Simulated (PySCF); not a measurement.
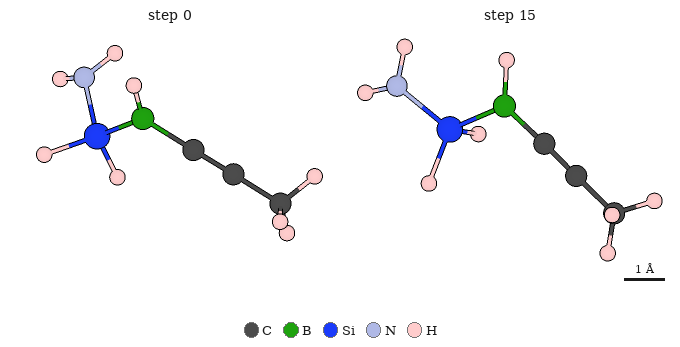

The structure of C3H8BNSi before (left) and after (right) a relaxation, at one scale.

The picture is a ball-and-stick view, seen from a free direction.

The start comes from GFN2-xTB. Its atoms were then displaced at random by about 0.01 Å.

Method: PySCF 2.14.0, density-fitted response routines, PBE0-D3(BJ)/def2-SVP geometry optimisation, gas phase. 

Describe what moved and what it gained.

Answer. The energy falls by 7.49 kcal/mol in 15 geometry steps. An H atom moves most after the best rigid fit: 1.47 Å. Largest moves by element: H 1.47 Å, N 0.87 Å, B 0.84 Å, Si 0.53 Å, C 0.44 Å. Some distances before and after: B–Si 1.945 → 2.016 Å, B–H 1.152 → 1.213 Å, B–C 1.538 → 1.497 Å, H–Si 1.464 → 1.498 Å. Bond angles that change, for instance: B–Si–H 116.0° → 105.9°, N–Si–H 102.5° → 107.7°, N–Si–H 110.9° → 115.5°. Among other motions, groups turn about B–Si by about 75°.

Timing: the PBE0-D3(BJ)/def2-SVP geometry optimisation behind this (14 atoms in its input) took 1.8 min of wall time on one thread of Arm Neoverse V1, with a peak memory of 0.52 GiB. The host was shared with other jobs.
